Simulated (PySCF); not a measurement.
## Run report: SiHOF₂, geometry relaxation

- system: SiHOF₂, multiplicity 2
- method: PBE0-D3(BJ)/def2-SVP geometry optimisation, gas phase (PySCF 2.14.0)

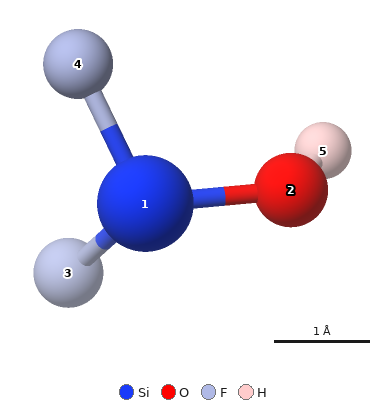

Figure 1. The starting structure (ball-and-stick view, seen at a tilt; atoms are numbered from 1 in the order of the input).

### Input file
```
{"job": {"xc": "PBE0", "basis": "def2-SVP", "d3": "d3bj", "grid": 2, "kind": "geom", "shake": 0.01}, "charge": 0, "multiplicity": 2}
Si    -0.438340     0.005843     0.559945
O      1.097445    -0.263345     0.383091
F     -1.349279    -0.964289    -0.368147
F     -0.821741     1.442268    -0.111877
H      1.536863    -0.257303    -0.483717
```

The first line tells a small driver script what to run in PySCF; the rest is the geometry in Å.

Hardware: 1 CPU thread, shared host.

Launch command:
```bash
OMP_NUM_THREADS=1 python <driver script> task.json out
```

### Log
```
step   0  E = -564.40815247  max force = 0.054680
step   1  E = -564.41234633  max force = 0.007450
step   2  E = -564.41265777  max force = 0.003369
step   3  E = -564.41272234  max force = 0.001264
step   4  E = -564.41273337  max force = 0.000623
step   5  E = -564.41274696  max force = 0.000432
step   6  E = -564.41275871  max force = 0.000966
step   7  E = -564.41278530  max force = 0.001760
step   8  E = -564.41284730  max force = 0.003511
step   9  E = -564.41291813  max force = 0.003257
step  10  E = -564.41339368  max force = 0.005760
step  11  E = -564.41330332  max force = 0.007636
step  12  E = -564.41385019  max force = 0.002698
step  13  E = -564.41396642  max force = 0.001392
step  14  E = -564.41400571  max force = 0.000793
step  15  E = -564.41401680  max force = 0.000307
optimisation converged
```

### Trajectory as extended XYZ (Å, eV, eV/Å), 16 frames, from step=0 to step=15
```
5
Properties=species:S:1:pos:R:3:forces:R:3 step=0 energy=-15358.32811
Si   -0.4383    0.0058    0.5599   -2.8118   0.9264  -0.4464
O     1.0975   -0.2633    0.3831    2.7798  -0.6017  -0.5768
F    -1.3493   -0.9643   -0.3681    0.0898  -0.3085   0.2335
F    -0.8217    1.4423   -0.1119    0.1231  -0.0147   0.3993
H     1.5369   -0.2573   -0.4837   -0.1809  -0.0015   0.3904
5
Properties=species:S:1:pos:R:3:forces:R:3 step=1 energy=-15358.44223
Si   -0.4436    0.0993    0.5226   -0.1247  -0.1901   0.3831
O     1.1406   -0.2380    0.3378    0.1902   0.0970   0.2149
F    -1.3169   -0.9998   -0.2819   -0.0798   0.0924  -0.1245
F    -0.8147    1.5511   -0.0728   -0.0763   0.0891  -0.1969
H     1.4955   -0.4685   -0.5223    0.0906  -0.0884  -0.2766
5
Properties=species:S:1:pos:R:3:forces:R:3 step=2 energy=-15358.45070
Si   -0.4437    0.0933    0.5454    0.0094  -0.0710  -0.0672
O     1.1459   -0.2321    0.3423    0.1732   0.0080   0.0728
F    -1.3154   -0.9845   -0.2908   -0.0719   0.0089   0.0016
F    -0.8158    1.5338   -0.0859   -0.0536   0.0599  -0.0112
H     1.4900   -0.4664   -0.5277   -0.0572  -0.0058   0.0039
5
Properties=species:S:1:pos:R:3:forces:R:3 step=3 energy=-15358.45246
Si   -0.4396    0.0912    0.5412   -0.0329  -0.0021  -0.0266
O     1.1547   -0.2295    0.3463    0.0650   0.0003  -0.0057
F    -1.3237   -0.9799   -0.2923    0.0062   0.0081   0.0021
F    -0.8227    1.5330   -0.0866    0.0016  -0.0052   0.0067
H     1.4923   -0.4706   -0.5252   -0.0400  -0.0011   0.0235
5
Properties=species:S:1:pos:R:3:forces:R:3 step=4 energy=-15358.45276
Si   -0.4388    0.0917    0.5405   -0.0321   0.0112  -0.0102
O     1.1573   -0.2273    0.3487    0.0241   0.0088   0.0078
F    -1.3214   -0.9784   -0.2955    0.0130  -0.0006  -0.0018
F    -0.8235    1.5332   -0.0871    0.0090  -0.0077   0.0087
H     1.4874   -0.4751   -0.5231   -0.0140  -0.0117  -0.0046
5
Properties=species:S:1:pos:R:3:forces:R:3 step=5 energy=-15358.45313
Si   -0.4384    0.0943    0.5393   -0.0145   0.0163   0.0140
O     1.1604   -0.2216    0.3530   -0.0222   0.0181   0.0048
F    -1.3132   -0.9765   -0.3034    0.0112  -0.0096  -0.0085
F    -0.8245    1.5357   -0.0872    0.0110  -0.0036   0.0069
H     1.4766   -0.4877   -0.5184    0.0145  -0.0211  -0.0171
5
Properties=species:S:1:pos:R:3:forces:R:3 step=6 energy=-15358.45345
Si   -0.4389    0.0984    0.5380    0.0099   0.0082   0.0253
O     1.1625   -0.2137    0.3562   -0.0497   0.0245  -0.0071
F    -1.3024   -0.9749   -0.3130    0.0040  -0.0107  -0.0114
F    -0.8263    1.5401   -0.0863    0.0072   0.0023   0.0034
H     1.4661   -0.5059   -0.5116    0.0286  -0.0244  -0.0103
5
Properties=species:S:1:pos:R:3:forces:R:3 step=7 energy=-15358.45418
Si   -0.4403    0.1095    0.5336    0.0572  -0.0142   0.0353
O     1.1663   -0.1914    0.3588   -0.0905   0.0328  -0.0328
F    -1.2765   -0.9708   -0.3359   -0.0109  -0.0083  -0.0133
F    -0.8342    1.5521   -0.0826   -0.0009   0.0131  -0.0030
H     1.4456   -0.5554   -0.4905    0.0451  -0.0235   0.0137
5
Properties=species:S:1:pos:R:3:forces:R:3 step=8 energy=-15358.45586
Si   -0.4409    0.1421    0.5137    0.1443  -0.0583   0.0429
O     1.1782   -0.1192    0.3367   -0.1806   0.0264  -0.0789
F    -1.2058   -0.9574   -0.3976   -0.0517  -0.0130  -0.0166
F    -0.8673    1.5863   -0.0710    0.0051   0.0311  -0.0114
H     1.3968   -0.7076   -0.3984    0.0829   0.0138   0.0641
5
Properties=species:S:1:pos:R:3:forces:R:3 step=9 energy=-15358.45779
Si   -0.4419    0.1504    0.5039    0.1436  -0.0831   0.0198
O     1.1794   -0.0917    0.3157   -0.1675   0.0189  -0.0635
F    -1.1903   -0.9562   -0.4140   -0.0583   0.0007  -0.0054
F    -0.8802    1.5956   -0.0673    0.0054   0.0329  -0.0146
H     1.3940   -0.7539   -0.3548    0.0768   0.0305   0.0637
5
Properties=species:S:1:pos:R:3:forces:R:3 step=10 energy=-15358.47073
Si   -0.4542    0.1618    0.4426   -0.0055  -0.2962  -0.1030
O     1.1566    0.0070    0.1541    0.1015   0.0851   0.0170
F    -1.2026   -0.9744   -0.4481   -0.0550   0.1641   0.0969
F    -0.9188    1.6168   -0.0719   -0.0042   0.0001  -0.0449
H     1.4801   -0.8670   -0.0932   -0.0369   0.0469   0.0340
5
Properties=species:S:1:pos:R:3:forces:R:3 step=11 energy=-15358.46827
Si   -0.4668    0.1373    0.3610    0.0778  -0.3927  -0.1220
O     1.1094   -0.0330   -0.0696    0.2107   0.0293   0.1208
F    -1.3296   -0.9925   -0.4326   -0.0169   0.3557   0.1423
F    -0.8663    1.6091   -0.1516   -0.1863  -0.0195  -0.1007
H     1.6144   -0.7767    0.2762   -0.0853   0.0272  -0.0403
5
Properties=species:S:1:pos:R:3:forces:R:3 step=12 energy=-15358.48315
Si   -0.4592    0.1328    0.4021   -0.0593  -0.1067  -0.0462
O     1.1403    0.0253    0.0491    0.1388  -0.0088  -0.0448
F    -1.2908   -0.9782   -0.4402    0.0438   0.1001   0.0561
F    -0.9181    1.5913   -0.1095   -0.0235  -0.0386  -0.0013
H     1.5887   -0.8270    0.0819   -0.0998   0.0540   0.0363
5
Properties=species:S:1:pos:R:3:forces:R:3 step=13 energy=-15358.48632
Si   -0.4496    0.1368    0.3902    0.0180  -0.0506  -0.0716
O     1.1485    0.0193    0.0120   -0.0048   0.0186   0.0260
F    -1.2893   -0.9688   -0.4456   -0.0192   0.0241   0.0369
F    -0.9252    1.5900   -0.1205    0.0200  -0.0312   0.0062
H     1.5765   -0.8331    0.1473   -0.0141   0.0391   0.0025
5
Properties=species:S:1:pos:R:3:forces:R:3 step=14 energy=-15358.48738
Si   -0.4507    0.1216    0.3719    0.0408   0.0236  -0.0100
O     1.1421    0.0116   -0.0282   -0.0136  -0.0012   0.0146
F    -1.3248   -0.9739   -0.4372   -0.0051  -0.0213  -0.0057
F    -0.9214    1.5733   -0.1447   -0.0166  -0.0049   0.0019
H     1.6157   -0.7884    0.2215   -0.0055   0.0038  -0.0008
5
Properties=species:S:1:pos:R:3:forces:R:3 step=15 energy=-15358.48769
Si   -0.4504    0.1227    0.3743    0.0112   0.0097   0.0033
O     1.1443    0.0202   -0.0182   -0.0068   0.0074   0.0004
F    -1.3138   -0.9795   -0.4381    0.0022  -0.0158  -0.0030
F    -0.9308    1.5713   -0.1418   -0.0059  -0.0045  -0.0030
H     1.6117   -0.7905    0.2072   -0.0006   0.0032   0.0023
```

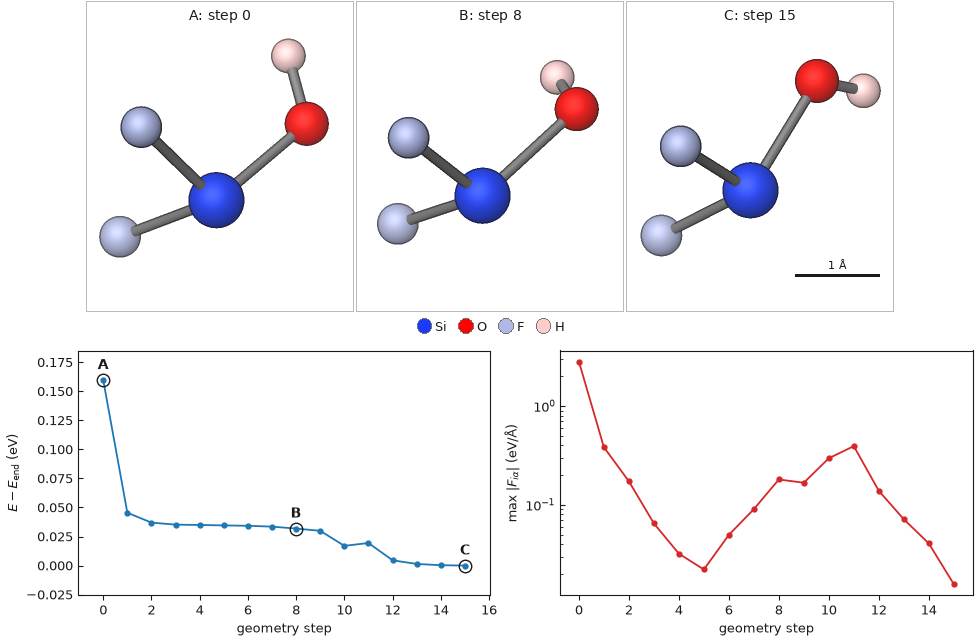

Figure 2. Frames of the relaxation (ball-and-stick view, seen at a tilt) above the curves, on which the letters mark them (steps are counted from 0).

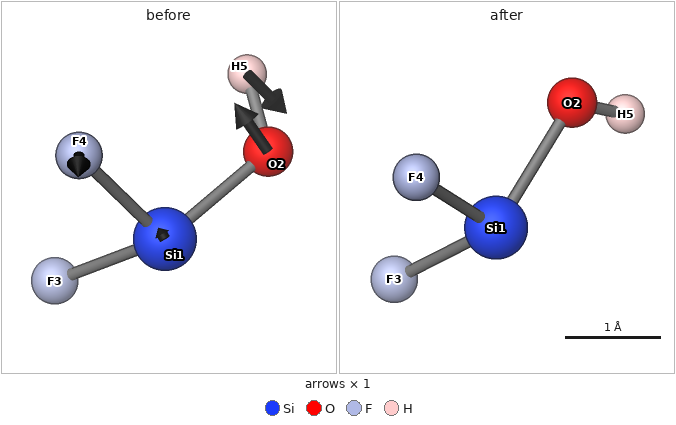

Figure 3. Before (left) and after (right) the relaxation, at one scale (ball-and-stick view, seen at a tilt). The black arrows give the displacements, at true length. The largest move after the best rigid fit is that of H5, 0.64 Å. By element the largest moves are H 0.64 Å, O 0.63 Å, F 0.32 Å, Si 0.14 Å. Among the contacts that change: Si1–O2 1.569 → 1.645 Å, Si1–F4 1.631 → 1.611 Å, O2–H5 0.972 → 0.963 Å. Among the angles that change: F3–Si1–F4 99.1° → 107.0°, Si1–O2–H5 122.8° → 117.9°, O2–Si1–F4 109.5° → 105.6°. After 15 geometry steps the energy has fallen by 0.160 eV. Largest force component: 2.8 eV/Å at the start, 0.016 eV/Å at the end. (Atoms are counted from 1 in the order of the input.)

### Key numbers

```tsv
quantity	value
outcome	converged
total energy	−564.414017 hartree
⟨S²⟩	0.751
dipole moment	2.68 D
point group	C1
wall time	64 s
peak memory	0.34 GiB
```

Hardware: one thread of Arm Neoverse N1. The machine was shared with other jobs.
